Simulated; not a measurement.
```xyz
5
Lattice="2.9738 0.0000 0.0000 -1.4869 2.5754 0.0000 0.0000 0.0000 6.6972" Properties=species:S:1:pos:R:3 pbc="T T T"
Ti    1.4869    0.8585    1.4109
B     0.0000    1.7169    6.1397
Mo    0.0000    0.0000    4.2783
C     0.0000    0.0000    2.3696
C     1.4869    0.8585    5.8929
```

Space group P3m1; a structure generated by program, which may or may not match a known phase; computed without spin polarisation.

Method: DFT PBE, scalar-relativistic, plane waves, PAW.

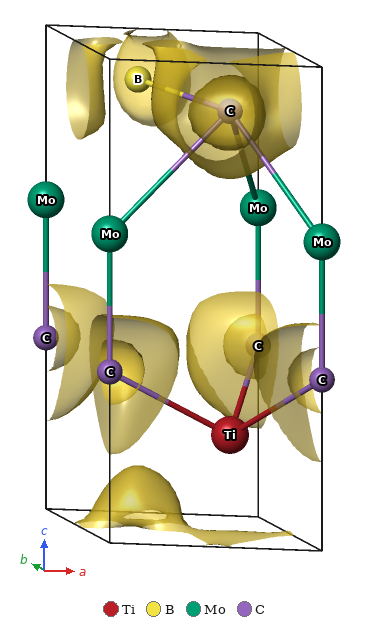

TiBMoC$_{2}$. Isosurface of the electron localisation function at 0.65 (yellow), seen slightly off an axis. Core shells and regions of very low density are left out. Sticks mark near contacts.

> What do the ELF domains correspond to?

At this value the surface marks out one region wrapped around C (its valence shell) and sheets that run through the cell in two directions, counted in one cell of 5 atoms. Regions shared between cells count once.

Values along some short contacts:
B–C (1.73 Å): the ELF peaks at about 0.90 between the atoms. Mo–C (1.91 Å): the ELF peaks at about 0.80 in the valence shell of C, 0.6 Å from its nucleus, and drops to about 0.45 between the two atoms.

The PBE single point behind this (5 atoms in its input) took 90 s (wall time) on one thread of Arm Neoverse V2, with a peak memory of 0.46 GiB. Launch command: `dft run input.yaml --threads 1 --pin off --max-ram 2560MiB --backend cpu --events-out ev --progress --plain --runs-dir out`. The host was shared with other jobs. The program was a development build.
